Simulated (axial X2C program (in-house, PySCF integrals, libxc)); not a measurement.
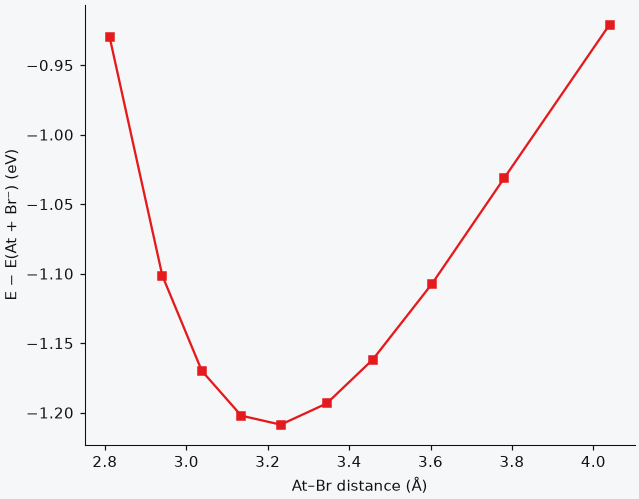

Fig. 1: Energy at 10 bond lengths, for one set of occupations held fixed; the line joins the points. A polynomial of degree 6 through 9 points gives rₑ = 3.212 Å, ωₑ = 99.33 cm⁻¹, ωₑxₑ = 0.41 cm⁻¹ and Bₑ = 0.02848 cm⁻¹. The minimum lies 1.21 eV below At + Br⁻, each computed as one determinant at the same level.

**Relativistic diatomic calculation for AtBr⁻**

System: AtBr⁻, single determinant with M_S = 1/2 and |Λ| = 0.
Method: M06, spin-free X2C-1e, At dyall-av2z, Br dyall-av2z (cores contracted) (axial X2C program (in-house, PySCF integrals, libxc)).

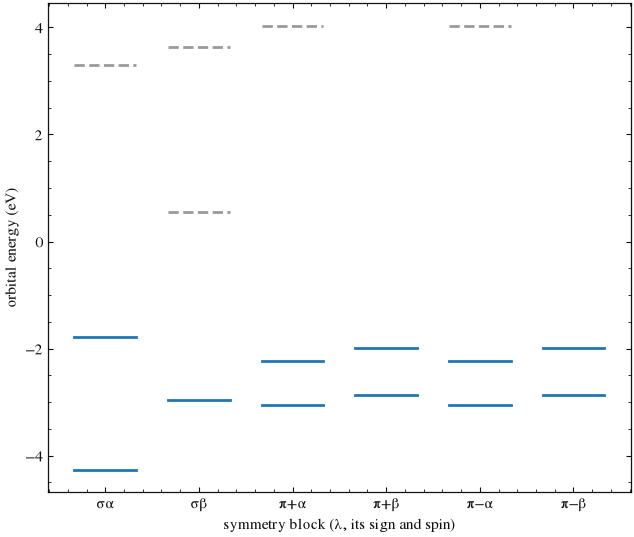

Fig. 2: Orbital energies near the frontier at 3.23 Å, filled (solid) and empty (dashed); a label such as π−α means λ = −1 and α spin. The highest filled orbital (σα; 59 % At p, 33 % Br p) lies at −1.78 eV, the lowest empty one (σβ; 55 % At p, 35 % Br p) at 0.56 eV.

These pictures come from the run below.

## Input file
```
{"zs": [85, 35], "q": -1, "bas": ["dyall-av2z", "dyall-av2z"], "levels": ["PBE0", "HF", "M06", "r2SCAN"], "cc": false, "r0": 2.61, "npts": 10, "nst": 2, "ntry": 6}
```

The line is the task of a batch: nuclear charges, charge, bases, the levels to run, a first guess of the distance and further settings. This report covers M06 without spin-orbit coupling. The log is that of the reference distance 3.232 Å.

The run was one of a batch that the task file lists, launched with:
```bash
python <driver script> task.json out
```

## Output
```
spin-free X2C-1e  M06
basis functions 200  fitting functions 1167  grid points 5806
iter        total energy     max residual
   1     -25480.489519917     4.85e-01
   2     -25480.503671420     5.13e-03
   3     -25480.502859469     8.36e-03
   4     -25480.504506274     2.97e-03
   5     -25480.504729765     4.02e-04
   6     -25480.504732637     1.38e-04
   7     -25480.504733115     3.37e-05
   8     -25480.504733183     8.25e-06
   9     -25480.504733189     9.20e-06
  10     -25480.504733193     7.78e-07
  11     -25480.504733193     1.51e-07
converged
one-electron -35841.02187100  Coulomb 10388.01607878  exact exchange -136.64698386  xc functional -377.95041085  nuclear repulsion 487.09845374
```

## The points of the curve

| R (Å) | E (hartree) | dipole (D; origin at the first atom, positive when the second is positive) | highest filled (eV) | lowest empty (eV) |
| --- | --- | --- | --- | --- |
| 2.812 | −25480.494489 | −6.37 | −0.69 | 1.52 |
| 2.941 | −25480.500790 | −6.94 | −1.08 | 1.19 |
| 3.038 | −25480.503309 | −7.34 | −1.34 | 0.96 |
| 3.135 | −25480.504495 | −7.70 | −1.57 | 0.75 |
| 3.232 | −25480.504733 | −8.05 | −1.78 | 0.56 |
| 3.345 | −25480.504172 | −8.43 | −1.99 | 0.36 |
| 3.458 | −25480.503011 | −8.79 | −2.12 | 0.17 |
| 3.604 | −25480.501007 | −9.22 | −2.20 | −0.04 |
| 3.781 | −25480.498207 | −9.72 | −2.28 | −0.26 |
| 4.040 | −25480.494152 | −10.42 | −2.38 | −0.53 |

## Key numbers

```
                    quantity                                                                 value
                     outcome                                                             converged
              bond length rₑ                                                               3.212 Å
                          ωₑ                                                            99.33 cm⁻¹
       energy at the minimum                                                  −25480.50475 hartree
   depth below the fragments                                                               1.21 eV
largest ⟨S²⟩ along the curve                                                                  0.76
                    hardware  1 thread of Arm Neoverse N1, 54 GiB of memory available, shared host
                   wall time                                                                  20 s
```
